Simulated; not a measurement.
**Hg (bcc): the equilibrium volume**

Aim: the volume at which the pressure of Hg (bcc) vanishes. Whether the element takes this structure at low temperature is a separate question.

Method: DFT r²SCAN, scalar-relativistic, plane waves, PAW (the target; the first runs use scalar-relativistic PBE).

2 further runs of the same task are left out: 2 set aside as unsound or not needed.

### Step 1. The starting structure

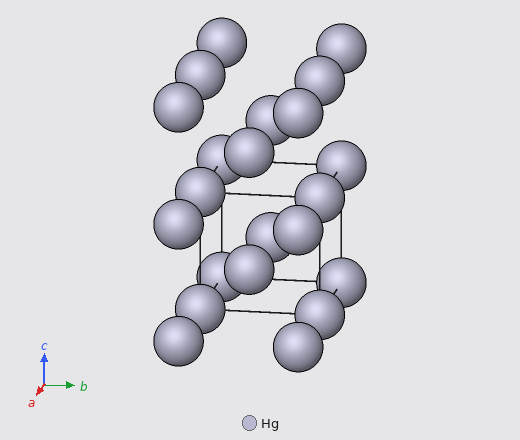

Start, viewed slightly off an axis; mercury light grey. 2×1×2 cells are drawn. Atoms on the faces are drawn again on the opposite ones. The cell drawn here is the conventional one.

As a file:

```xyz
1
Lattice="-1.7914 1.7914 1.7914 1.7914 -1.7914 1.7914 1.7914 1.7914 -1.7914" Properties=species:S:1:pos:R:3 pbc="T T T"
Hg    0.0000    0.0000    0.0000
```

### Step 2. At the starting volume (PBE, 8×8×8 mesh)

input.yaml

```yaml
crystal:
  lattice:
    - [-1.7913577498, 1.7913577498, 1.7913577498]
    - [1.7913577498, -1.7913577498, 1.7913577498]
    - [1.7913577498, 1.7913577498, -1.7913577498]
  atoms:
    - { symbol: Hg, position: [0.0, 0.0, 0.0] }
basis:
  ecutwfc: 420
  ecutrho_ratio: 4
kpoints:
  mp_grid: { grid: [8, 8, 8] }
hamiltonian:
  xc: pbe
scf:
  occupations: { method: gaussian, width: 0.05 }
output:
  forces: true
  stress: true
  eigenvalues: true
```

Started as:

```bash
$ dft run input.yaml --threads 4 --pin off --max-ram 9216MiB --backend cpu --events-out ev --progress --plain --runs-dir out
```

The program printed, cut to the lines that bear on the results:

```text
Warning: RAYON_NUM_THREADS=4 ignored (pool sized by the plan → 4); use --threads N
[...]
Pseudopotentials: kind: paw
Pseudopotential: Hg, paw, valence charge 20, recommended cutoff 420 eV (normal), Hg.paw
Functional definition: PBE
[...]
Crystal: 1 atoms, lattice volume = 22.994 Å³
Basis set: ecut = 420 eV, 429 PW (Γ), exchange–correlation on 48×48×48 points (8 copies of the dense FFT grid, shifted against one another)
Bands: 14, of which v1, the nominal top of the filled ones, is band 10 counted from 1 (9 counted from 0)
Symmetry: 48 space group operations
Space group: Im-3m (ITA 229), of the structure as read, at distance tolerance 2.8e-5 Å
k-points: 29 of 512
[...]
SCF iter   1: F=—  HF=-13813.367360 eV  |F-HF|=—  |Δ(HF+E_count)|=         —  Δρ=2.08e-3  dr2=6.62e-4  ethr=1.77e-3  ⟨swp⟩=5.2  Hψ=2107  notcnv=0
[...]
SCF iter   6: F=-13813.367787 eV  HF=-13813.367787 eV  |F-HF|=1.64e-11  |Δ(HF+E_count)|=  1.42e-10  Δρ=5.12e-7  dr2=3.55e-11  ethr=7.90e-12  ⟨swp⟩=1.3  Hψ=1249  notcnv=0
[...]
SCF converged after 6 iterations
Free energy (F): -13813.367787 eV
[...]
E sigma→0 (E₀):  -13813.367575 eV
Entropy (-TS):   -0.000423 eV (-0.423 meV/atom)
Fermi energy:    15.138660 eV
[...]
--- Forces (eV/Å), atoms counted from 1 ---
  atom   1  Hg    -0.00000000     0.00000000     0.00000000
[...]
--- Stress (GPa, compression-positive) ---
        7.193858       0.000000       0.000000
       -0.000000       7.193858      -0.000000
       -0.000000      -0.000000       7.193858
  P = ⅓ Tr σ = 7.1939 GPa (71.939 kbar)
--- Band table (eV; the first three rows and the last of 29) ---
  k-point 0: bands = ["-99.4194", "-47.8452", "-47.8452", "-47.8452", "6.1389", "8.1811", "8.1811", "8.1811", "9.1262", "9.1262", "29.9045", "29.9045", "29.9045", "32.0026"]
[...]
```

Run time: 0.63 s. Hardware: 4 threads of Intel Xeon at 2.70GHz, shared host; peak memory 0.3 GiB.

Result: volume 22.994 Å³/atom, pressure 7.19 GPa, metallic.

### Step 3. Stepping to 24.096 Å³/atom (PBE, 8×8×8 mesh)

input.yaml, as its differences from that of step 2:

```diff
@@ -2,5 +2,5 @@
   lattice:
-    - [-1.7913577498, 1.7913577498, 1.7913577498]
-    - [1.7913577498, -1.7913577498, 1.7913577498]
-    - [1.7913577498, 1.7913577498, -1.7913577498]
+    - [-1.8195490389, 1.8195490389, 1.8195490389]
+    - [1.8195490389, -1.8195490389, 1.8195490389]
+    - [1.8195490389, 1.8195490389, -1.8195490389]
   atoms:
```

Started as:

```bash
$ dft run input.yaml --threads 4 --pin off --max-ram 9216MiB --backend cpu --events-out ev --progress --plain --runs-dir out
```

The program printed, cut to the lines that bear on the results:

```text
Warning: RAYON_NUM_THREADS=4 ignored (pool sized by the plan → 4); use --threads N
[...]
[... 3 set-up lines as earlier in the session ...]
[...]
Crystal: 1 atoms, lattice volume = 24.096 Å³
Basis set: ecut = 420 eV, 459 PW (Γ), exchange–correlation on 48×48×48 points (8 copies of the dense FFT grid, shifted against one another)
Bands: 14, of which v1, the nominal top of the filled ones, is band 10 counted from 1 (9 counted from 0)
[... 1 set-up line as earlier in the session ...]
Space group: Im-3m (ITA 229), of the structure as read, at distance tolerance 2.9e-5 Å
k-points: 29 of 512
[...]
SCF iter   1: F=—  HF=-13813.407472 eV  |F-HF|=—  |Δ(HF+E_count)|=         —  Δρ=1.55e-3  dr2=3.93e-4  ethr=1.77e-3  ⟨swp⟩=5.3  Hψ=2096  notcnv=0
[...]
SCF iter   6: F=-13813.407888 eV  HF=-13813.407888 eV  |F-HF|=7.28e-12  |Δ(HF+E_count)|=  2.24e-10  Δρ=4.44e-7  dr2=2.55e-11  ethr=6.65e-12  ⟨swp⟩=2.1  Hψ=1249  notcnv=0
[...]
SCF converged after 6 iterations
Free energy (F): -13813.407888 eV
[...]
E sigma→0 (E₀):  -13813.407671 eV
Entropy (-TS):   -0.000435 eV (-0.435 meV/atom)
Fermi energy:    14.069660 eV
[...]
--- Forces (eV/Å), atoms counted from 1 ---
  atom   1  Hg     0.00000000     0.00000000     0.00000000
[...]
--- Stress (GPa, compression-positive) ---
        4.589736      -0.000000       0.000000
       -0.000000       4.589736      -0.000000
        0.000000       0.000000       4.589736
  P = ⅓ Tr σ = 4.5897 GPa (45.897 kbar)
--- Band table (eV; the first three rows and the last of 29) ---
  k-point 0: bands = ["-100.2560", "-48.6853", "-48.6853", "-48.6853", "5.5790", "7.3941", "7.3941", "7.3941", "8.2573", "8.2573", "28.8735", "28.8735", "28.8735", "30.4111"]
[...]
```

It took 0.69 s on 4 threads of Intel Xeon at 2.70GHz, shared host; peak memory 0.3 GiB.

In short: volume 24.096 Å³/atom, pressure 4.59 GPa, no gap.

### Step 4. Stepping to 26.988 Å³/atom (PBE, 8×8×8 mesh)

input.yaml, as its differences from that of step 3:

```diff
@@ -2,5 +2,5 @@
   lattice:
-    - [-1.8195490389, 1.8195490389, 1.8195490389]
-    - [1.8195490389, -1.8195490389, 1.8195490389]
-    - [1.8195490389, 1.8195490389, -1.8195490389]
+    - [-1.8895995305, 1.8895995305, 1.8895995305]
+    - [1.8895995305, -1.8895995305, 1.8895995305]
+    - [1.8895995305, 1.8895995305, -1.8895995305]
   atoms:
```

Started as:

```bash
$ dft run input.yaml --threads 4 --pin off --max-ram 9216MiB --backend cpu --events-out ev --progress --plain --runs-dir out
```

The program printed, cut to the lines that bear on the results:

```text
Warning: RAYON_NUM_THREADS=4 ignored (pool sized by the plan → 4); use --threads N
[...]
[... 3 set-up lines as earlier in the session ...]
[...]
Crystal: 1 atoms, lattice volume = 26.988 Å³
Basis set: ecut = 420 eV, 531 PW (Γ), exchange–correlation on 48×48×48 points (8 copies of the dense FFT grid, shifted against one another)
Bands: 14, of which v1, the nominal top of the filled ones, is band 10 counted from 1 (9 counted from 0)
[... 1 set-up line as earlier in the session ...]
Space group: Im-3m (ITA 229), of the structure as read, at distance tolerance 3.0e-5 Å
k-points: 29 of 512
[...]
SCF iter   1: F=—  HF=-13813.457391 eV  |F-HF|=—  |Δ(HF+E_count)|=         —  Δρ=1.21e-3  dr2=3.68e-4  ethr=1.77e-3  ⟨swp⟩=5.5  Hψ=2120  notcnv=0
[...]
SCF iter   6: F=-13813.457748 eV  HF=-13813.457748 eV  |F-HF|=3.64e-12  |Δ(HF+E_count)|=  5.15e-10  Δρ=3.21e-7  dr2=1.46e-11  ethr=1.23e-11  ⟨swp⟩=2.1  Hψ=1233  notcnv=0
[...]
SCF converged after 6 iterations
Free energy (F): -13813.457748 eV
[...]
E sigma→0 (E₀):  -13813.457425 eV
Entropy (-TS):   -0.000647 eV (-0.647 meV/atom)
Fermi energy:    12.093652 eV
[...]
--- Forces (eV/Å), atoms counted from 1 ---
  atom   1  Hg    -0.00000000     0.00000000     0.00000000
[...]
--- Stress (GPa, compression-positive) ---
        1.226244       0.000000      -0.000000
        0.000000       1.226244       0.000000
        0.000000       0.000000       1.226244
  P = ⅓ Tr σ = 1.2262 GPa (12.262 kbar)
--- Band table (eV; the first three rows and the last of 29) ---
  k-point 0: bands = ["-102.1051", "-50.5418", "-50.5418", "-50.5418", "4.3445", "5.6418", "5.6418", "5.6418", "6.3315", "6.3315", "26.5318", "26.5318", "26.5318", "26.8536"]
[...]
```

It took 0.66 s on 4 threads of Intel Xeon at 2.70GHz, shared host; peak memory 0.3 GiB.

This gives: volume 26.988 Å³/atom, pressure 1.23 GPa, a metal on this mesh.

### Step 5. Volume 28.706 Å³/atom (PBE, 8×8×8 mesh)

input.yaml, as its differences from that of step 4:

```diff
@@ -2,5 +2,5 @@
   lattice:
-    - [-1.8895995305, 1.8895995305, 1.8895995305]
-    - [1.8895995305, -1.8895995305, 1.8895995305]
-    - [1.8895995305, 1.8895995305, -1.8895995305]
+    - [-1.9288830738, 1.9288830738, 1.9288830738]
+    - [1.9288830738, -1.9288830738, 1.9288830738]
+    - [1.9288830738, 1.9288830738, -1.9288830738]
   atoms:
```

Started as:

```bash
$ dft run input.yaml --threads 4 --pin off --max-ram 9216MiB --backend cpu --events-out ev --progress --plain --runs-dir out
```

The program printed, cut to the lines that bear on the results:

```text
Warning: RAYON_NUM_THREADS=4 ignored (pool sized by the plan → 4); use --threads N
[...]
[... 3 set-up lines as earlier in the session ...]
[...]
Crystal: 1 atoms, lattice volume = 28.706 Å³
Basis set: ecut = 420 eV, 555 PW (Γ), exchange–correlation on 48×48×48 points (8 copies of the dense FFT grid, shifted against one another)
Bands: 14, of which v1, the nominal top of the filled ones, is band 10 counted from 1 (9 counted from 0)
[... 1 set-up line as earlier in the session ...]
Space group: Im-3m (ITA 229), of the structure as read, at distance tolerance 3.1e-5 Å
k-points: 29 of 512
[...]
SCF iter   1: F=—  HF=-13813.463278 eV  |F-HF|=—  |Δ(HF+E_count)|=         —  Δρ=7.76e-4  dr2=1.88e-4  ethr=1.77e-3  ⟨swp⟩=5.6  Hψ=2135  notcnv=0
[...]
SCF iter   6: F=-13813.463642 eV  HF=-13813.463642 eV  |F-HF|=1.09e-11  |Δ(HF+E_count)|=  3.78e-10  Δρ=2.20e-7  dr2=1.00e-11  ethr=1.11e-11  ⟨swp⟩=1.4  Hψ=1126  notcnv=0
[...]
SCF converged after 6 iterations
Free energy (F): -13813.463642 eV
[...]
E sigma→0 (E₀):  -13813.463319 eV
Entropy (-TS):   -0.000647 eV (-0.647 meV/atom)
Fermi energy:    11.224496 eV
[...]
--- Forces (eV/Å), atoms counted from 1 ---
  atom   1  Hg    -0.00000000     0.00000000    -0.00000000
[...]
--- Stress (GPa, compression-positive) ---
       -0.026337       0.000000      -0.000000
        0.000000      -0.026337      -0.000000
       -0.000000      -0.000000      -0.026337
  P = ⅓ Tr σ = -0.0263 GPa (-0.263 kbar)
--- Band table (eV; the first three rows and the last of 29) ---
  k-point 0: bands = ["-103.0364", "-51.4763", "-51.4763", "-51.4763", "3.7322", "4.7560", "4.7560", "4.7560", "5.3644", "5.3644", "25.0762", "25.0762", "25.0762", "25.3363"]
[...]
```

It took 0.66 s on 4 threads of Intel Xeon at 2.70GHz, shared host; peak memory 0.3 GiB.

Read off: volume 28.706 Å³/atom, pressure -0.03 GPa, a metal on this mesh.

### Step 6. First run at r²SCAN

input.yaml, as its differences from that of step 5:

```diff
@@ -8,8 +8,8 @@
 basis:
-  ecutwfc: 420
+  ecutwfc: 500
   ecutrho_ratio: 4
 kpoints:
-  mp_grid: { grid: [8, 8, 8] }
+  mp_grid: { grid: [12, 12, 12] }
 hamiltonian:
-  xc: pbe
+  xc: r2scan
 scf:
```

Started as:

```bash
$ dft run input.yaml --threads 4 --pin off --max-ram 9216MiB --backend cpu --events-out ev --progress --plain --runs-dir out
```

The program printed, cut to the lines that bear on the results:

```text
Warning: RAYON_NUM_THREADS=4 ignored (pool sized by the plan → 4); use --threads N
[...]
[... 1 set-up line as earlier in the session ...]
Pseudopotential: Hg, paw, valence charge 20, recommended cutoff 500 eV (meta_gga), Hg.paw
Functional definition: r2SCAN
[...]
Crystal: 1 atoms, lattice volume = 28.706 Å³
Basis set: ecut = 500 eV, 683 PW (Γ), exchange–correlation on 100×100×100 points (64 copies of the dense FFT grid, shifted against one another)
Bands: 14, of which v1, the nominal top of the filled ones, is band 10 counted from 1 (9 counted from 0)
[... 2 set-up lines as earlier in the session ...]
k-points: 72 of 1728
[...]
SCF iter   1: F=—  HF=-13827.824608 eV  |F-HF|=—  |Δ(HF+E_count)|=         —  Δρ=7.96e-3  dr2=2.28e-2  dr2_τ=9.12e-4  ethr=1.77e-3  ⟨swp⟩=5.6  Hψ=5515  notcnv=0
[...]
SCF iter   6: F=-13827.818378 eV  HF=-13827.818378 eV  |F-HF|=1.01e-8  |Δ(HF+E_count)|=   4.57e-7  Δρ=1.09e-5  dr2=3.21e-8  dr2_τ=6.75e-9  ethr=5.00e-10  ⟨swp⟩=6.2  Hψ=4631  notcnv=0
[...]
SCF converged after 6 iterations
Free energy (F): -13827.818378 eV
[...]
E sigma→0 (E₀):  -13827.818158 eV
Entropy (-TS):   -0.000440 eV (-0.440 meV/atom)
Fermi energy:    11.345018 eV
[...]
--- Forces (eV/Å), atoms counted from 1 ---
  atom   1  Hg    -0.00000000     0.00000000     0.00000000
[...]
--- Stress (GPa, compression-positive) ---
       -0.906303       0.000000      -0.000000
        0.000000      -0.906303      -0.000000
        0.000000       0.000000      -0.906303
  P = ⅓ Tr σ = -0.9063 GPa (-9.063 kbar)
--- Band table (eV; the first three rows and the last of 72) ---
  k-point 0: bands = ["-105.5828", "-53.4058", "-53.4058", "-53.4058", "3.4421", "4.2575", "4.2575", "4.2575", "4.8737", "4.8737", "25.3695", "25.3695", "25.3695", "25.8510"]
[...]
```

It took 2 s on 4 threads of Intel Xeon at 2.70GHz, shared host; peak memory 0.4 GiB.

This gives: volume 28.706 Å³/atom, pressure -0.91 GPa, metallic.

### Step 7. Stepping to 28.533 Å³/atom

input.yaml, as its differences from that of step 6:

```diff
@@ -2,5 +2,5 @@
   lattice:
-    - [-1.9288830738, 1.9288830738, 1.9288830738]
-    - [1.9288830738, -1.9288830738, 1.9288830738]
-    - [1.9288830738, 1.9288830738, -1.9288830738]
+    - [-1.9249904397, 1.9249904397, 1.9249904397]
+    - [1.9249904397, -1.9249904397, 1.9249904397]
+    - [1.9249904397, 1.9249904397, -1.9249904397]
   atoms:
```

Started as:

```bash
$ dft run input.yaml --threads 4 --pin off --max-ram 9216MiB --backend cpu --events-out ev --progress --plain --runs-dir out
```

The program printed, cut to the lines that bear on the results:

```text
Warning: RAYON_NUM_THREADS=4 ignored (pool sized by the plan → 4); use --threads N
[...]
[... 3 set-up lines as earlier in the session ...]
[...]
Crystal: 1 atoms, lattice volume = 28.533 Å³
Basis set: ecut = 500 eV, 683 PW (Γ), exchange–correlation on 100×100×100 points (64 copies of the dense FFT grid, shifted against one another)
Bands: 14, of which v1, the nominal top of the filled ones, is band 10 counted from 1 (9 counted from 0)
[... 2 set-up lines as earlier in the session ...]
k-points: 72 of 1728
[...]
SCF iter   1: F=—  HF=-13827.825558 eV  |F-HF|=—  |Δ(HF+E_count)|=         —  Δρ=8.00e-3  dr2=2.28e-2  dr2_τ=9.22e-4  ethr=1.77e-3  ⟨swp⟩=5.6  Hψ=5486  notcnv=0
[...]
SCF iter   6: F=-13827.819319 eV  HF=-13827.819319 eV  |F-HF|=9.68e-9  |Δ(HF+E_count)|=   4.47e-7  Δρ=1.12e-5  dr2=3.38e-8  dr2_τ=7.37e-9  ethr=5.00e-10  ⟨swp⟩=6.2  Hψ=4603  notcnv=0
[...]
SCF converged after 6 iterations
Free energy (F): -13827.819319 eV
[...]
E sigma→0 (E₀):  -13827.819104 eV
Entropy (-TS):   -0.000430 eV (-0.430 meV/atom)
Fermi energy:    11.459430 eV
[...]
--- Forces (eV/Å), atoms counted from 1 ---
  atom   1  Hg    -0.00000000     0.00000000    -0.00000000
[...]
--- Stress (GPa, compression-positive) ---
       -0.814571       0.000000      -0.000000
        0.000000      -0.814571      -0.000000
        0.000000       0.000000      -0.814571
  P = ⅓ Tr σ = -0.8146 GPa (-8.146 kbar)
--- Band table (eV; the first three rows and the last of 72) ---
  k-point 0: bands = ["-105.4940", "-53.3167", "-53.3167", "-53.3167", "3.5001", "4.3418", "4.3418", "4.3418", "4.9658", "4.9658", "25.5417", "25.5417", "25.5417", "25.9688"]
[...]
```

Run time: 1.7 s. Hardware: 4 threads of Intel Xeon at 2.70GHz, shared host; peak memory 0.4 GiB.

Read off: volume 28.533 Å³/atom, pressure -0.81 GPa, no gap.

### Step 8. Stepping to 27.206 Å³/atom

input.yaml, as its differences from that of step 7:

```diff
@@ -2,5 +2,5 @@
   lattice:
-    - [-1.9249904397, 1.9249904397, 1.9249904397]
-    - [1.9249904397, -1.9249904397, 1.9249904397]
-    - [1.9249904397, 1.9249904397, -1.9249904397]
+    - [-1.894685487, 1.894685487, 1.894685487]
+    - [1.894685487, -1.894685487, 1.894685487]
+    - [1.894685487, 1.894685487, -1.894685487]
   atoms:
```

Started as:

```bash
$ dft run input.yaml --threads 4 --pin off --max-ram 9216MiB --backend cpu --events-out ev --progress --plain --runs-dir out
```

The program printed, cut to the lines that bear on the results:

```text
Warning: RAYON_NUM_THREADS=4 ignored (pool sized by the plan → 4); use --threads N
[...]
[... 3 set-up lines as earlier in the session ...]
[...]
Crystal: 1 atoms, lattice volume = 27.206 Å³
Basis set: ecut = 500 eV, 675 PW (Γ), exchange–correlation on 96×96×96 points (64 copies of the dense FFT grid, shifted against one another)
Bands: 14, of which v1, the nominal top of the filled ones, is band 10 counted from 1 (9 counted from 0)
[... 2 set-up lines as earlier in the session ...]
k-points: 72 of 1728
[...]
SCF iter   1: F=—  HF=-13827.830081 eV  |F-HF|=—  |Δ(HF+E_count)|=         —  Δρ=8.18e-3  dr2=2.21e-2  dr2_τ=1.10e-3  ethr=1.77e-3  ⟨swp⟩=5.6  Hψ=5518  notcnv=0
[...]
SCF iter   6: F=-13827.824186 eV  HF=-13827.824186 eV  |F-HF|=1.35e-10  |Δ(HF+E_count)|=   7.19e-9  Δρ=3.11e-6  dr2=1.60e-9  dr2_τ=1.29e-10  ethr=5.00e-10  ⟨swp⟩=5.1  Hψ=4351  notcnv=0
[...]
SCF converged after 6 iterations
Free energy (F): -13827.824186 eV
[...]
E sigma→0 (E₀):  -13827.823933 eV
Entropy (-TS):   -0.000506 eV (-0.506 meV/atom)
Fermi energy:    12.267620 eV
[...]
--- Forces (eV/Å), atoms counted from 1 ---
  atom   1  Hg    -0.00000000     0.00000000     0.00000000
[...]
--- Stress (GPa, compression-positive) ---
       -0.320494       0.000000       0.000000
       -0.000000      -0.320494      -0.000000
       -0.000000       0.000000      -0.320494
  P = ⅓ Tr σ = -0.3205 GPa (-3.205 kbar)
--- Band table (eV; the first three rows and the last of 72) ---
  k-point 0: bands = ["-104.7871", "-52.6074", "-52.6074", "-52.6074", "3.9652", "5.0126", "5.0126", "5.0126", "5.7014", "5.7014", "26.9095", "26.9095", "26.9095", "26.9323"]
[...]
```

It took 1.6 s on 4 threads of Intel Xeon at 2.70GHz, shared host; peak memory 0.39 GiB.

Read off: volume 27.206 Å³/atom, pressure -0.32 GPa, a metal on this mesh.

### Step 9. Stepping to 26.503 Å³/atom

input.yaml, as its differences from that of step 8:

```diff
@@ -2,5 +2,5 @@
   lattice:
-    - [-1.894685487, 1.894685487, 1.894685487]
-    - [1.894685487, -1.894685487, 1.894685487]
-    - [1.894685487, 1.894685487, -1.894685487]
+    - [-1.8782166403, 1.8782166403, 1.8782166403]
+    - [1.8782166403, -1.8782166403, 1.8782166403]
+    - [1.8782166403, 1.8782166403, -1.8782166403]
   atoms:
```

Started as:

```bash
$ dft run input.yaml --threads 4 --pin off --max-ram 9216MiB --backend cpu --events-out ev --progress --plain --runs-dir out
```

The program printed, cut to the lines that bear on the results:

```text
Warning: RAYON_NUM_THREADS=4 ignored (pool sized by the plan → 4); use --threads N
[...]
[... 3 set-up lines as earlier in the session ...]
[...]
Crystal: 1 atoms, lattice volume = 26.503 Å³
Basis set: ecut = 500 eV, 675 PW (Γ), exchange–correlation on 96×96×96 points (64 copies of the dense FFT grid, shifted against one another)
Bands: 14, of which v1, the nominal top of the filled ones, is band 10 counted from 1 (9 counted from 0)
[... 2 set-up lines as earlier in the session ...]
k-points: 72 of 1728
[...]
SCF iter   1: F=—  HF=-13827.830271 eV  |F-HF|=—  |Δ(HF+E_count)|=         —  Δρ=8.31e-3  dr2=2.20e-2  dr2_τ=1.20e-3  ethr=1.77e-3  ⟨swp⟩=5.6  Hψ=5522  notcnv=0
[...]
SCF iter   6: F=-13827.824559 eV  HF=-13827.824559 eV  |F-HF|=1.56e-10  |Δ(HF+E_count)|=   1.13e-8  Δρ=3.31e-6  dr2=1.83e-9  dr2_τ=1.38e-10  ethr=5.00e-10  ⟨swp⟩=5.1  Hψ=4368  notcnv=0
[...]
SCF converged after 6 iterations
Free energy (F): -13827.824559 eV
[...]
E sigma→0 (E₀):  -13827.824279 eV
Entropy (-TS):   -0.000558 eV (-0.558 meV/atom)
Fermi energy:    12.689948 eV
[...]
--- Forces (eV/Å), atoms counted from 1 ---
  atom   1  Hg    -0.00000000    -0.00000000     0.00000000
[...]
--- Stress (GPa, compression-positive) ---
        0.092142      -0.000000       0.000000
        0.000000       0.092142      -0.000000
       -0.000000      -0.000000       0.092142
  P = ⅓ Tr σ = 0.0921 GPa (0.921 kbar)
--- Band table (eV; the first three rows and the last of 72) ---
  k-point 0: bands = ["-104.3829", "-52.2017", "-52.2017", "-52.2017", "4.2314", "5.3953", "5.3953", "5.3953", "6.1222", "6.1222", "27.4410", "27.4410", "27.4410", "27.7266"]
[...]
```

It took 1.6 s on 4 threads of Intel Xeon at 2.70GHz, shared host; peak memory 0.39 GiB.

In short: volume 26.503 Å³/atom, pressure 0.09 GPa, no gap.

(Continued in part 2 of 2.)
